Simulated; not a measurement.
**Mo2CCl2 MXene bilayer (AA) in a perpendicular field**

Aim: how the Mo2CCl2 MXene bilayer (AA) screens a field along its normal, and what the field does to its bands. A positive field points along +c.

Method: plane-wave DFT, PBE-D3(BJ), built-in PAW.

### 1. The starting structure

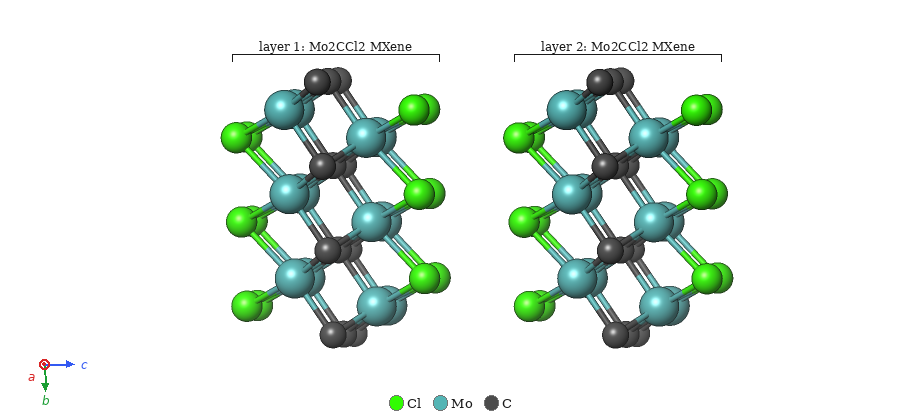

The cell as given, from the side, with the c axis across the page (chlorine green, molybdenum teal, carbon dark grey). 2×3×1 cells are drawn. Some periodic images of atoms are drawn too.

The cell holds 10 atoms: 4 Cl, 4 Mo and 2 C. Its edges and angles: a = 3.025 Å, b = 3.025 Å, c = 59.994 Å, α = 90.0°, β = 90.0°, γ = 120.0°. Regions: layer 1: Mo2CCl2 MXene, 5 atoms (2 Cl, 2 Mo and 1 C); layer 2: Mo2CCl2 MXene, 5 atoms (2 Cl, 2 Mo and 1 C). Vacuum lies along c.

### 2. Relaxing the slab

The starting cell is a guess, so the in-plane lattice and the atoms are relaxed first, with the slab cut off from its images along the normal.

File input.yaml:

```yaml
crystal:
  lattice:
    - [3.024736, 0.0, 0.0]
    - [-1.512368, 2.6194982157, 0.0]
    - [0.0, 0.0, 59.994084154]
  atoms:
    - { symbol: Cl, position: [0.3333333333, 0.6666666667, 0.3792040552] }
    - { symbol: Mo, position: [0.6666666667, 0.3333333333, 0.4067907885] }
    - { symbol: C, position: [0.0, 0.0, 0.4266840873] }
    - { symbol: Mo, position: [0.3333333333, 0.6666666667, 0.446577386] }
    - { symbol: Cl, position: [0.6666666667, 0.3333333333, 0.4741641193] }
    - { symbol: Cl, position: [0.3333333333, 0.6666666667, 0.5258358807] }
    - { symbol: Mo, position: [0.6666666667, 0.3333333333, 0.553422614] }
    - { symbol: C, position: [0.0, 0.0, 0.5733159127] }
    - { symbol: Mo, position: [0.3333333333, 0.6666666667, 0.5932092115] }
    - { symbol: Cl, position: [0.6666666667, 0.3333333333, 0.6207959448] }
  periodic: [true, true, false]
kpoints:
  mp_grid: { grid: [12, 12, 1] }
hamiltonian:
  xc: pbe
  dispersion: d3bj
scf:
  occupations: { method: fermi_dirac, width: 0.05 }
  convergence: { dr2_threshold: 1.0e-09 }
relax:
  f_tol: 0.004
  max_steps: 90
  cell: {}
output:
  write_potential: true
  write_density: true
  volumetric_format: npy
```

Launch:

```bash
dft run input.yaml --threads 4 --pin off --max-ram 6144MiB --backend cpu --events-out ev --progress --plain --runs-dir out
```

Numbers of over 12 decimals in the logs are rounded to 6 here.

What it wrote:

```text
Warning: relax.cell: scf.convergence.dr2_threshold = 1e-9 eV is looser than the 1.66677734452e-10 eV advised for a relaxation that steers and ends on the stress (1e-10 eV for each atom of the cell: 10, times the square of relax.cell.stress_2d_tol = 0.05 N/m over 24.5 Å (the atoms' height at the walk's start and 5 Å past either face), 2.041e-2 GPa, over a crystal's default 0.05). What an SCF threshold leaves in a stress goes as its square root, and in the free energy as the threshold itself, and one threshold admits the most on a small cell: [figures from the program's tests cut] Set scf.convergence.dr2_threshold to 1.66677734452e-10 eV or tighter. [rest of the remark cut]
Engine: dft, x86_64-unknown-linux-gnu
Pseudopotentials: kind: paw
Pseudopotential: Cl, paw, valence charge 7, recommended cutoff 420 eV (normal), Cl.paw
Pseudopotential: Mo, paw, valence charge 14, recommended cutoff 420 eV (normal), Mo.paw
Pseudopotential: C, paw, valence charge 4, recommended cutoff 420 eV (normal), C.paw
Functional definition: PBE
  parameter kappa = 0.804
  parameter beta = 0.066725
  exchange = pbe_x(kappa = kappa, mu = beta*pi^2/3)
  correlation = pbe_c(beta = beta)
Crystal: 10 atoms, lattice volume = 475.351 Å³
Basis set: ecut = 420 eV, 9153 PW (Γ), exchange–correlation on 48×48×810 points (8 copies of the dense FFT grid, shifted against one another)
Bands: 56, of which v1, the nominal top of the filled ones, is band 46 counted from 1 (45 counted from 0)
Symmetry: 12 space group operations
Space group: P-3m1 (ITA 164), of the structure as read, at distance tolerance 7.8e-5 Å
k-points: 19 of 144
Non-local potential: Cl, projectors of the file, l = 0: 2, l = 1: 2, l = 2: 2
Non-local potential: Mo, projectors of the file, l = 0: 3, l = 1: 2, l = 2: 2, l = 3: 1
Non-local potential: C, projectors of the file, l = 0: 2, l = 1: 2, l = 2: 1
PAW form: soft (Blöchl's): semilocal exchange-correlation on the pseudo side does not see the compensation charge
PAW one-centre angular grid: Cl, 110 points (default); XC on 64 Gauss nodes
PAW one-centre angular grid: Mo, 590 points (default); XC on 64 Gauss nodes
PAW one-centre angular grid: C, 110 points (default); XC on 64 Gauss nodes
Initial density: superposition of atomic densities (neutral atoms: chi_scale 0, normalization atom), corrected by the library's trained network
Initial wavefunctions: pseudopotential atomic-orbital guess
Functional: x = pbe(κ = 0.804, μ = 0.219515), c = pbe(β = 0.066725)
SCF iter   1: F=—  HF=-24648.605223 eV  |F-HF|=—  |Δ(HF+E_count)|=         —  Δρ=7.55e-3  dr2=1.08e0  ethr=1.77e-3  ⟨swp⟩=13.2  Hψ=7340  notcnv=0
preconditioner: auto → LDOS  [metal: Δε(μ)=0.049 eV  Ē_g=8.648 eV  σ=0.050 eV  W_gap=0.24  n_scr=38 (ndim 8)  ℏωp=13.2 eV  f_vac=0.702  D(μ)=7.56/eV (n_scr^D=32)  β→1.0]
SCF iter   2: F=—  HF=-24648.489060 eV  |F-HF|=—  |Δ(HF+E_count)|=   1.16e-1  Δρ=2.18e-3  dr2=7.02e-2  ethr=1.17e-3  ⟨swp⟩=3.6  Hψ=2044  notcnv=0  defer=9
SCF iter   3: F=—  HF=-24648.487345 eV  |F-HF|=—  |Δ(HF+E_count)|=   1.72e-3  Δρ=1.43e-3  dr2=1.84e-2  ethr=7.63e-5  ⟨swp⟩=3.3  Hψ=2762  notcnv=0  defer=9
SCF iter   4: F=—  HF=-24648.483707 eV  |F-HF|=—  |Δ(HF+E_count)|=   3.64e-3  Δρ=4.22e-4  dr2=1.36e-3  ethr=2.00e-5  ⟨swp⟩=3.6  Hψ=2572  notcnv=0  defer=9
SCF iter   5: F=—  HF=-24648.483477 eV  |F-HF|=—  |Δ(HF+E_count)|=   2.30e-4  Δρ=9.51e-5  dr2=8.76e-5  ethr=1.47e-6  ⟨swp⟩=3.2  Hψ=2241  notcnv=0  defer=9
SCF iter   6: F=—  HF=-24648.483502 eV  |F-HF|=—  |Δ(HF+E_count)|=   2.51e-5  Δρ=3.48e-5  dr2=5.70e-6  ethr=9.53e-8  ⟨swp⟩=3.6  Hψ=2581  notcnv=0  defer=9
SCF iter   7: F=—  HF=-24648.483913 eV  |F-HF|=—  |Δ(HF+E_count)|=   4.11e-4  Δρ=7.69e-6  dr2=5.64e-7  ethr=6.20e-9  ⟨swp⟩=3.2  Hψ=2344  notcnv=0  defer=9
SCF iter   8: F=—  HF=-24648.483913 eV  |F-HF|=—  |Δ(HF+E_count)|=   3.48e-7  Δρ=2.33e-6  dr2=5.87e-8  ethr=6.13e-10  ⟨swp⟩=3.4  Hψ=2490  notcnv=0  defer=9
SCF iter   9: F=—  HF=-24648.483913 eV  |F-HF|=—  |Δ(HF+E_count)|=   2.33e-8  Δρ=9.61e-7  dr2=1.02e-8  ethr=6.38e-11  ⟨swp⟩=3.6  Hψ=2487  notcnv=0  defer=9
SCF iter  10: F=—  HF=-24648.483913 eV  |F-HF|=—  |Δ(HF+E_count)|=   1.73e-8  Δρ=4.15e-7  dr2=1.58e-9  ethr=1.11e-11  ⟨swp⟩=3.2  Hψ=2271  notcnv=0  defer=9
SCF iter  11: F=-24648.483913 eV  HF=-24648.483913 eV  |F-HF|=2.57e-9  |Δ(HF+E_count)|=   4.89e-9  Δρ=1.88e-7  dr2=4.43e-10  ethr=1.09e-12  ⟨swp⟩=12.6  Hψ=9312  notcnv=0
SCF 1 converged in 11 iterations: F = -24648.483913 eV  dr2 = 4.43e-10
  greatest PAW one-centre occupation: 0.998 electrons in one spin orbital (limit 2), on the Mo atom at site 6 (counted from 0), in its partial waves of l = 0
relax step   1: F+E_penalty+E_count = -24648.48391346 eV  Δ(F+E_penalty+E_count) = +0.000e0 eV  max|allowed force component| = 2.401e0 eV/Å  Δτ_max = 0.0000 Å  P = +30.195 N/m  Ω = 475.351 Å³  fix = [c, alpha, beta]  reactions: c +0.000 N/m  (11 SCF iters, accepted)
Crystal: 10 atoms, lattice volume = 494.698 Å³
Basis set: ecut = 420 eV, 9621 PW (Γ), exchange–correlation on 48×48×810 points (8 copies of the dense FFT grid, shifted against one another)
Initial density: handed on by an earlier stage of this run
Initial wavefunctions: those handed on with the density
iter 1 solved again at ethr=1.99e-3 eV; its pass at ethr=3.10e-3 eV (dr2=1.83e0 eV) is discarded
SCF iter   1: F=—  HF=-24649.800588 eV  |F-HF|=—  |Δ(HF+E_count)|=         —  Δρ=1.09e-2  dr2=1.88e0  ethr=1.99e-3  ⟨swp⟩=1.8  Hψ=7473  notcnv=0
preconditioner: auto → LDOS  [metal: Δε(μ)=0.032 eV  Ē_g=8.248 eV  σ=0.050 eV  W_gap=0.16  n_scr=38 (ndim 8)  ℏωp=12.9 eV  f_vac=0.698  D(μ)=9.15/eV (n_scr^D=34)  β→1.0]
SCF iter   2: F=—  HF=-24649.606486 eV  |F-HF|=—  |Δ(HF+E_count)|=   1.94e-1  Δρ=4.51e-3  dr2=3.17e-1  ethr=1.99e-3  ⟨swp⟩=2.7  Hψ=1989  notcnv=0
SCF iter   3: F=—  HF=-24649.567331 eV  |F-HF|=—  |Δ(HF+E_count)|=   3.92e-2  Δρ=2.98e-3  dr2=1.35e-1  ethr=3.44e-4  ⟨swp⟩=3.8  Hψ=2426  notcnv=0  defer=8
SCF iter   4: F=—  HF=-24649.544782 eV  |F-HF|=—  |Δ(HF+E_count)|=   2.25e-2  Δρ=8.51e-4  dr2=9.05e-3  ethr=1.47e-4  ⟨swp⟩=2.6  Hψ=2056  notcnv=0  defer=8
SCF iter   5: F=—  HF=-24649.543222 eV  |F-HF|=—  |Δ(HF+E_count)|=   1.56e-3  Δρ=2.15e-4  dr2=4.33e-4  ethr=9.83e-6  ⟨swp⟩=3.6  Hψ=2393  notcnv=0  defer=8
SCF iter   6: F=—  HF=-24649.543293 eV  |F-HF|=—  |Δ(HF+E_count)|=   7.08e-5  Δρ=5.91e-5  dr2=1.66e-5  ethr=4.71e-7  ⟨swp⟩=3.3  Hψ=2482  notcnv=0  defer=8
SCF iter   7: F=—  HF=-24649.543285 eV  |F-HF|=—  |Δ(HF+E_count)|=   7.46e-6  Δρ=1.22e-5  dr2=7.08e-7  ethr=1.81e-8  ⟨swp⟩=3.2  Hψ=2546  notcnv=0  defer=8
[...]
relax step  10: F+E_penalty+E_count = -24651.44713538 eV  Δ(F+E_penalty+E_count) = -1.928e-3 eV  max|allowed force component| = 2.680e-2 eV/Å  Δτ_max = 0.0364 Å  P = +0.011 N/m  Ω = 574.792 Å³  energy of the carried Pulay correction = -1.626e-2 eV  fix = [c, alpha, beta]  reactions: c +0.000 N/m  (11 SCF iters, accepted)
relax step  11: F+E_penalty+E_count = -24651.44764482 eV  Δ(F+E_penalty+E_count) = -5.094e-4 eV  max|allowed force component| = 2.682e-3 eV/Å  Δτ_max = 0.0176 Å  P = +0.009 N/m  Ω = 574.904 Å³  energy of the carried Pulay correction = -1.627e-2 eV  fix = [c, alpha, beta]  reactions: c +0.000 N/m  (11 SCF iters, accepted)
relax step  12: F+E_penalty+E_count = -24651.44771348 eV  Δ(F+E_penalty+E_count) = -6.865e-5 eV  max|allowed force component| = 1.732e-3 eV/Å  Δτ_max = 0.0121 Å  P = +0.014 N/m  Ω = 574.966 Å³  energy of the carried Pulay correction = -1.628e-2 eV  fix = [c, alpha, beta]  reactions: c +0.000 N/m  (11 SCF iters, accepted)
relax step  13: F+E_penalty+E_count = -24651.49260194 eV  Δ(F+E_penalty+E_count) = -4.489e-2 eV  max|allowed force component| = 5.682e-3 eV/Å  Δτ_max = 0.0000 Å  P = +0.737 N/m  Ω = 574.966 Å³  fix = [c, alpha, beta]  reactions: c +0.000 N/m  stress off target by 7.37e-1 N/m on what of the cell is left free  SCF on the basis re-selected at this cell (its energy is not comparable with the rows above)  (7 SCF iters)
relax step  14: F+E_penalty+E_count = -24651.49269196 eV  Δ(F+E_penalty+E_count) = -9.003e-5 eV  max|allowed force component| = 2.248e-2 eV/Å  Δτ_max = 0.0058 Å  P = -0.472 N/m  Ω = 577.435 Å³  energy of the carried Pulay correction = -3.649e-4 eV  fix = [c, alpha, beta]  reactions: c -0.000 N/m  (9 SCF iters, accepted)
relax step  15: F+E_penalty+E_count = -24651.49301323 eV  Δ(F+E_penalty+E_count) = -3.213e-4 eV  max|allowed force component| = 5.568e-3 eV/Å  Δτ_max = 0.0010 Å  P = -0.003 N/m  Ω = 576.696 Å³  energy of the carried Pulay correction = -2.545e-4 eV  fix = [c, alpha, beta]  reactions: c -0.000 N/m  (7 SCF iters, accepted)
relax step  16: F+E_penalty+E_count = -24651.49302007 eV  Δ(F+E_penalty+E_count) = -6.847e-6 eV  max|allowed force component| = 2.667e-5 eV/Å  Δτ_max = 0.0002 Å  P = -0.000 N/m  Ω = 576.662 Å³  energy of the carried Pulay correction = -2.495e-4 eV  fix = [c, alpha, beta]  reactions: c -0.000 N/m  (5 SCF iters, accepted)
iter 1 solved again at ethr=9.69e-8 eV; its pass at ethr=3.10e-3 eV (dr2=8.91e-5 eV) is discarded
SCF iter   1: F=—  HF=-24651.492859 eV  |F-HF|=—  |Δ(HF+E_count)|=         —  Δρ=1.75e-5  dr2=5.33e-8  ethr=9.69e-8  ⟨swp⟩=6.5  Hψ=12530  notcnv=0
SCF iter   2: F=—  HF=-24651.493251 eV  |F-HF|=—  |Δ(HF+E_count)|=   3.92e-4  Δρ=1.83e-6  dr2=2.11e-8  ethr=5.79e-11  ⟨swp⟩=5.9  Hψ=4314  notcnv=0
SCF iter   3: F=—  HF=-24651.493250 eV  |F-HF|=—  |Δ(HF+E_count)|=   1.42e-6  Δρ=6.10e-7  dr2=1.67e-9  ethr=2.29e-11  ⟨swp⟩=3.5  Hψ=2320  notcnv=0
SCF iter   4: F=-24651.493251 eV  HF=-24651.493251 eV  |F-HF|=9.88e-8  |Δ(HF+E_count)|=   1.33e-6  Δρ=1.66e-7  dr2=2.58e-10  ethr=1.09e-12  ⟨swp⟩=18.1  Hψ=10185  notcnv=0
SCF 17 converged in 4 iterations: F = -24651.493251 eV  dr2 = 2.58e-10
relax step  17: F+E_penalty+E_count = -24651.49325124 eV  Δ(F+E_penalty+E_count) = -2.312e-4 eV  max|allowed force component| = 4.526e-5 eV/Å  Δτ_max = 0.0000 Å  P = -0.001 N/m  Ω = 576.662 Å³  fix = [c, alpha, beta]  reactions: c -0.000 N/m  stress off target by 1.15e-3 N/m on what of the cell is left free  SCF on the basis re-selected at this cell (its energy is not comparable with the rows above)  (4 SCF iters)
basis re-selected at this cell: Δ(F+E_penalty+E_count) = -2.312e-4 eV, ΔP = -0.001 N/m vs the last step (what re-selecting the basis moved, of the pressure what is left beyond the Pulay correction that the steps carried, after the strain that the cell walked since its last selection, with what the two solves' SCF thresholds leave and, on support functions, any second-order correction that the steps lacked; it is no m [...]
WARN: The input density's exchange-correlation potential varies sharply where the density is thin. Do not read a vacuum level from v_tot or v_xc, or from such a field of the output density. On a cell that repeats whose density bears no net charge and no dipole along the vacuum's axis use v_es (v_loc + v_h of the components); under efield.dipole_correction with no amplitude use v_es + v_field, which holds any external [...]
SCF converged after 4 iterations
Free energy (F): -24651.493251 eV
Harris-Foulkes:  -24651.493251 eV  (|F-HF|=9.88e-8)
Internal energy: -24651.459967 eV  (E = F + TS)
E sigma→0 (E₀):  -24651.476609 eV
Entropy (-TS):   -0.033285 eV (-3.328 meV/atom)
Fermi energy:    -4.438169 eV
--- Per-component energies (eV) ---
  E_band       = -2165.759923
  E_kinetic    = 2595.570785
  E_local      = -785935.593671  (includes V_loc(G=0)·N_el)
  E_nonlocal   = 741.943955
  E_hartree    = 391267.182489
  E_xc         = -1260.279364
  E_vxc        = -1525.843273  (∫ρ·V_xc dr)
  E_paw        = -15640.626143  (= ΣΔE_a)
  E_vpaw       = -576.198378  (= ΣTr[D̂ρ^β])
  E_aug_tail   = 0.000525  (compensation charges beyond the density's cutoff)
  E_ewald      = 383583.710631
  E_disp       = -3.369174  (pairwise vdW)
  E_smearing   = -0.033285  (= −TS)
  E_closure    = -0.000000  (closes the sum)
  Σ components = -24651.493251   (vs F -24651.493251, Δ=0.00e0)
--- Forces (eV/Å), atoms counted from 1 ---
  atom   1  Cl     0.00000000     0.00000000     0.00002437
  atom   2  Mo     0.00000000    -0.00000000     0.00001666
  atom   3  C     -0.00000000     0.00000000    -0.00001330
  atom   4  Mo    -0.00000000     0.00000000    -0.00004526
  atom   5  Cl     0.00000000    -0.00000000     0.00002259
  atom   6  Cl     0.00000000     0.00000000    -0.00002259
  atom   7  Mo     0.00000000    -0.00000000     0.00004526
  atom   8  C      0.00000000    -0.00000000     0.00001330
  atom   9  Mo     0.00000000     0.00000000    -0.00001666
  atom  10  Cl     0.00000000    -0.00000000    -0.00002437
  max |Σ_I F_I| component: 3.70e-17 eV/Å
--- 2D stress c σ (N/m, compression-positive) ---
       -0.001149      -0.000000       0.000000
       -0.000000      -0.001149      -0.000000
        0.000000      -0.000000      -0.000000
  P = ½ c Tr σ = -0.0011 N/m
--- Band table (eV; the first three rows and the last of 19) ---
  k-point 0: bands = [... 42 lower, -7.4648, -7.4648, -4.5810, -4.5724, -3.9230, -3.9230, -3.9056, -3.9056, ... 6 higher]
  k-point 1: bands = [... 42 lower, -7.1343, -7.1164, -4.6438, -4.6398, -4.1414, -4.1225, -3.9171, -3.8948, ... 6 higher]
  k-point 2: bands = [... 42 lower, -6.7490, -6.7294, -4.8621, -4.8284, -4.3883, -4.2942, -3.9035, -3.8728, ... 6 higher]
  k-point 18: bands = [... 42 lower, -6.0998, -6.0998, -6.0697, -6.0697, -3.4984, -3.4984, -3.4833, -3.4833, ... 6 higher]
  the weakly bound empty levels are not read free of the cell's end (no_gap_told)
--- Relaxed structure (15 steps of the walk, 14 accepted, 2 SCFs on fresh bases) ---
  F+E_penalty+E_count = -24651.49325124 eV   max|allowed force component| = 4.526e-5 eV/Å   (the final SCF, on the basis selected at the relaxed cell)
  cell:  # Å, volume = 576.6617 Å³
    - [3.331509, 0, 0]
    - [-1.665755, 2.885172, 0]
    - [0, 0, 59.994084154]
  atoms:
    - { symbol: Cl, position: [0.333333, 0.666667, 0.384841] }
    - { symbol: Mo, position: [0.666667, 0.333333, 0.414368] }
    - { symbol: C, position: [0, 0, 0.429851] }
    - { symbol: Mo, position: [0.333333, 0.666667, 0.445447] }
    - { symbol: Cl, position: [0.666667, 0.333333, 0.474819] }
    - { symbol: Cl, position: [0.333333, 0.666667, 0.525181] }
    - { symbol: Mo, position: [0.666667, 0.333333, 0.554553] }
    - { symbol: C, position: [0, 0, 0.570149] }
    - { symbol: Mo, position: [0.333333, 0.666667, 0.585632] }
    - { symbol: Cl, position: [0.666667, 0.333333, 0.615159] }
```

The job ended after 1.9 min (4 threads of Intel Xeon 6975P-C (Granite Rapids), shared host; peak memory 1.6 GiB; 7.1 min of CPU time).

This run has no spin polarisation, although Mo can carry a moment.

Step by step:

```tsv
step	energy less that of the first step (eV)	largest force component (eV/Å)	volume (Å³)
1	0.0000	2.4015	475.35
2	-1.0598	1.3559	494.70
3	-1.4053	2.0292	503.93
4	-2.2636	1.9663	531.97
5	-2.8399	0.3011	559.83
6	-2.8263	1.1720	585.05
7	-2.9210	0.1491	569.20
8	-2.9438	0.0890	572.29
9	-2.9613	0.0477	574.40
10	-2.9632	0.0268	574.79
11	-2.9637	0.0027	574.90
12	-2.9638	0.0017	574.97
13*	-3.0087	0.0057	574.97
14	-3.0088	0.0225	577.43
15	-3.0091	0.0056	576.70
16	-3.0091	0.0000	576.66
17*	-3.0093	0.0000	576.66
```

Relaxation steps marked * repeat the geometry before them on a plane-wave basis chosen anew for their cell, so energy and pressure can jump there. Relaxation step 6 was tried and not accepted.

The run keeps the 12 symmetry operations that it works with, so distortions that break them were not tested.

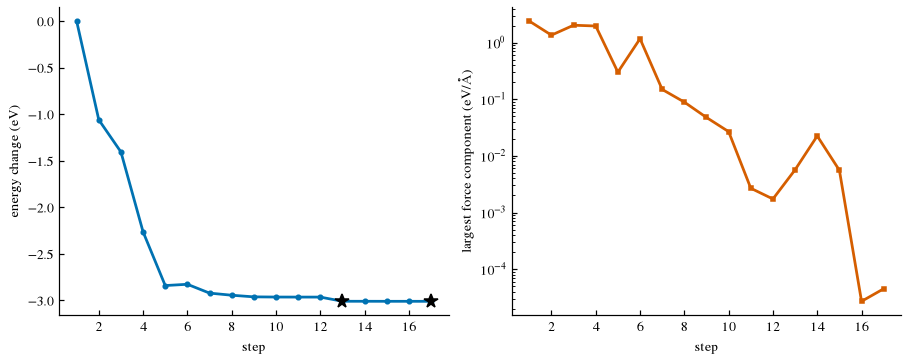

Energy and largest force along the relaxation. Stars mark steps on a basis chosen anew.

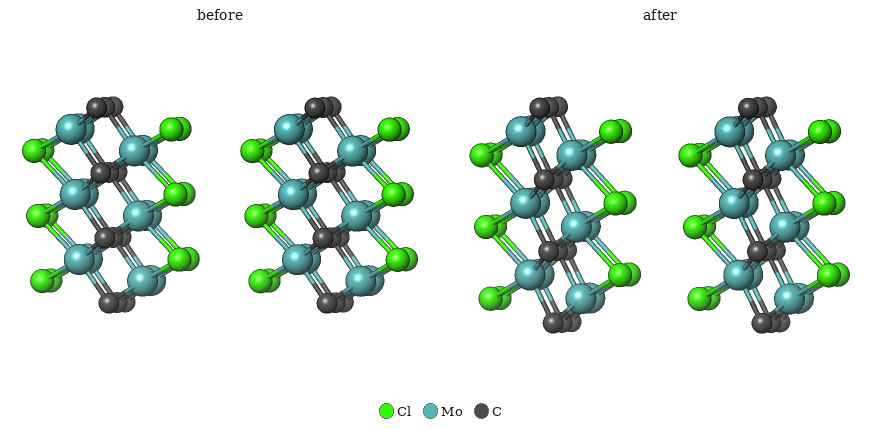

Before and after, at one scale.

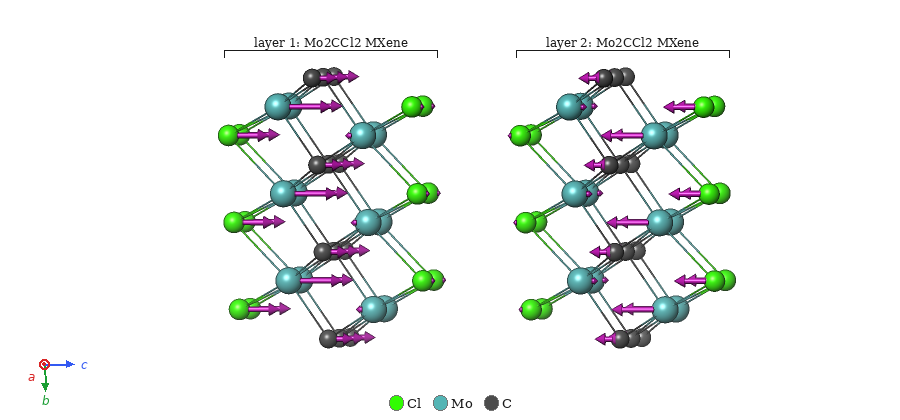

Displacements in the relaxation, exaggerated, measured against the changing cell; the longest in the cell stands for 0.45 Å. 2×3×1 cells are drawn. Some periodic images of atoms are drawn too.

```tsv
cell as run	before	after	change
a (Å)	3.025	3.332	+10.1 %
b (Å)	3.025	3.332	+10.1 %
```

The atoms that moved most (Å, along periodic axes as changes of fractional coordinates times the final cell, across vacuum about the mean position):

```tsv
atom	dx	dy	dz	length
Mo2	0.000	0.000	0.455	0.455
Mo9	0.000	0.000	-0.455	0.455
Cl1	0.000	0.000	0.338	0.338
Cl10	0.000	0.000	-0.338	0.338
C8	0.000	0.000	-0.190	0.190
C3	0.000	0.000	0.190	0.190
Mo4	0.000	0.000	-0.068	0.068
Mo7	0.000	0.000	0.068	0.068
```

Final coordinates:

```cif
data_structure
_symmetry_space_group_name_H-M 'P 1'
_symmetry_Int_Tables_number 1
_cell_length_a 3.3315
_cell_length_b 3.3315
_cell_length_c 59.9941
_cell_angle_alpha 90.000
_cell_angle_beta 90.000
_cell_angle_gamma 120.000
_cell_volume 576.66
loop_
_atom_site_label
_atom_site_type_symbol
_atom_site_fract_x
_atom_site_fract_y
_atom_site_fract_z
_atom_site_occupancy
Cl1 Cl 0.33333 0.66667 0.38484 1
Mo2 Mo 0.66667 0.33333 0.41437 1
C3 C 0.00000 0.00000 0.42985 1
Mo4 Mo 0.33333 0.66667 0.44545 1
Cl5 Cl 0.66667 0.33333 0.47482 1
Cl6 Cl 0.33333 0.66667 0.52518 1
Mo7 Mo 0.66667 0.33333 0.55455 1
C8 C 0.00000 0.00000 0.57015 1
Mo9 Mo 0.33333 0.66667 0.58563 1
Cl10 Cl 0.66667 0.33333 0.61516 1
```

Numbers from this step:

```
energy at zero smearing : -24651.4766 eV
```

The lattice constant a goes from 3.025 to 3.332 Å.

(Continued in part 2 of 3.)

[Logs are printed without paths, hosts, clocks, repeated set-up lines and the standing remarks that a program may print on its own settings, such as how far it seeks lower states.]

[Hosts, paths, dates, database ids (printed as entryN), source tags and the programs' standing remarks are cut or masked in the printed files.]

[Maps of the electrostatic potential energy from the program leave out the sawtooth potential of an applied field or a dipole correction, so their vacuum need not be flat; planar profiles and work functions include it.]
